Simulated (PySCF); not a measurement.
## Electronic structure of C5H13OP in real space

```xyz
20

C     3.0114   -0.0631   -0.2162
C     1.6559   -0.5161    0.3072
P     0.3547    0.3426   -0.6622
O     0.4426    1.8034   -0.6207
C    -1.2892   -0.3410   -0.1691
C    -2.3016    0.1882   -1.1762
C    -1.5979    0.1299    1.2449
H     3.0802    1.0216   -0.1563
H     3.1326   -0.3529   -1.2593
H     3.8224   -0.4998    0.3635
H     1.5360   -0.2223    1.3535
H     1.5376   -1.5970    0.2276
H     0.5349   -0.1874   -1.9455
H    -1.2549   -1.4334   -0.2090
H    -2.0496   -0.1447   -2.1826
H    -3.3063   -0.1551   -0.9358
H    -2.2916    1.2768   -1.1644
H    -1.4925    1.2129    1.2969
H    -0.9140   -0.3178    1.9645
H    -2.6159   -0.1340    1.5266
```

Geometry: GFN2-xTB.

Method: PySCF, PBE0/pcSseg-1, SCF density, gas phase, non-relativistic.

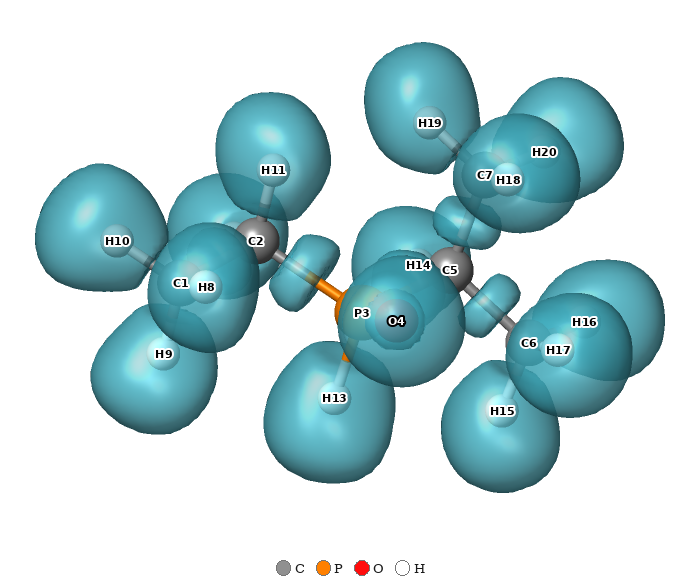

Figure 1. Isosurface of the electron localisation function at 0.75 (cyan), seen at a tilt. Core shells and regions of very low density are left out.

> Where are the electrons localised?

At this value the surface marks out three regions between bonded C–C atoms (shared pairs), two regions between bonded C–P atoms (shared pairs), 13 regions around hydrogen nuclei and one region wrapped around O (its lone pairs, merged into a ring or cap). Profiles from the grid: P–O (1.46 Å): the ELF peaks at about 0.80 between the atoms (a short, strongly polar bond). C–C (1.52 Å): the ELF peaks at about 0.95 between the atoms (a covalent bond).

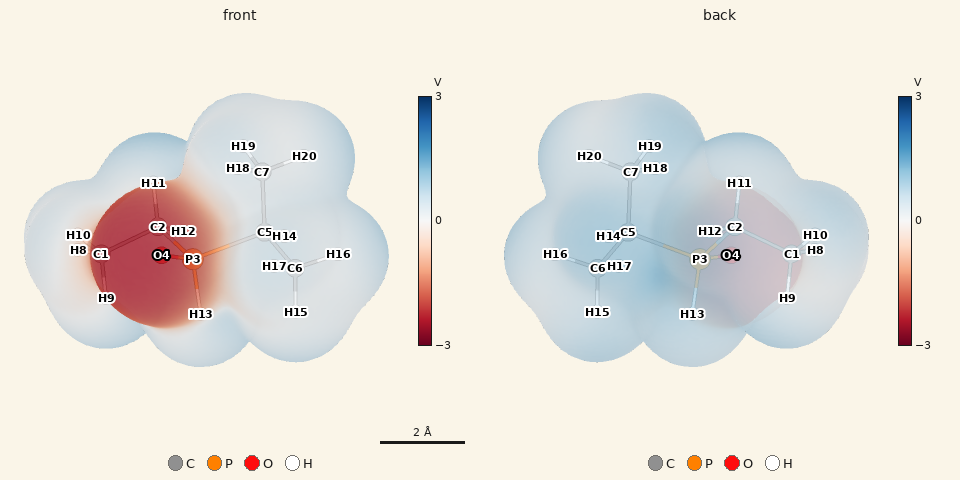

Figure 2. The electrostatic potential painted on the density surface at 0.002 e/bohr³, seen from the front and from behind; red is negative and blue positive.

> Which sites attract a positive test charge, and which a negative one?

A positive charge is drawn to the negative regions and a negative charge to the positive ones. The most negative region (about −2.4 V) lies over O4, the most positive (about +1.2 V) over P3 and H12. O4 is a likely acceptor of a hydrogen bond.

> What dipole moment does the calculation give?

Its dipole moment is 3.77 D.

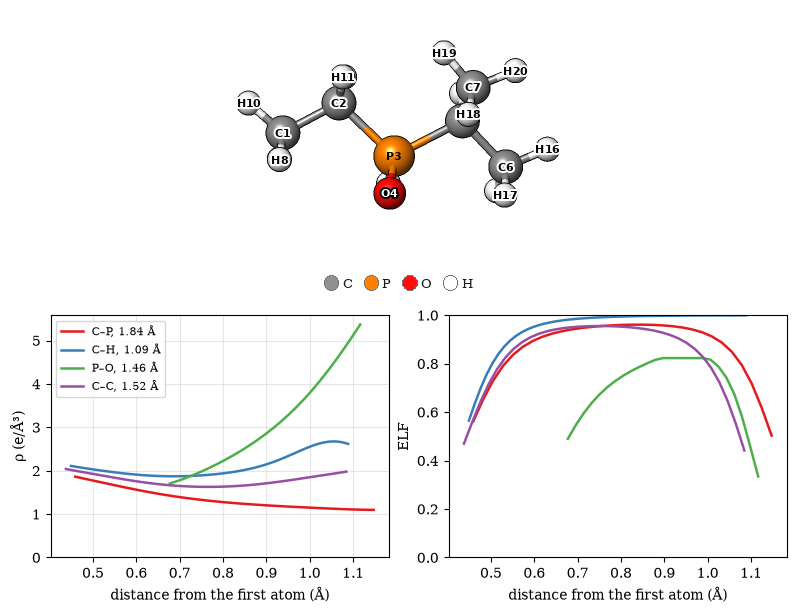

Figure 3. Total electron density and electron localisation function along straight lines between neighbouring atoms. The curves leave out the atomic cores. The structure is drawn too.

> What can be read from the curves?

C–P (1.84 Å): ρ is about 1.2 e/Å³ halfway; the ELF peaks at about 0.95 between the atoms, as expected for localised, covalent bonding.
C–H (1.09 Å): ρ is about 2 e/Å³ halfway; the ELF climbs to about 1 towards the hydrogen, as it does in any bond to H (a covalent bond by its length).
P–O (1.46 Å): ρ at the midpoint is about 1.9 e/Å³; the ELF peaks at about 0.80 between the atoms (a polar covalent bond).
C–C (1.52 Å): the density is about 1.6 e/Å³ at the midpoint; the ELF peaks at about 0.95 between the atoms: a covalent bond.

Cost: the PBE0/pcSseg-1 NMR shielding run behind this (20 atoms in its input) took 1.8 min of wall time on one thread (processor not recorded).
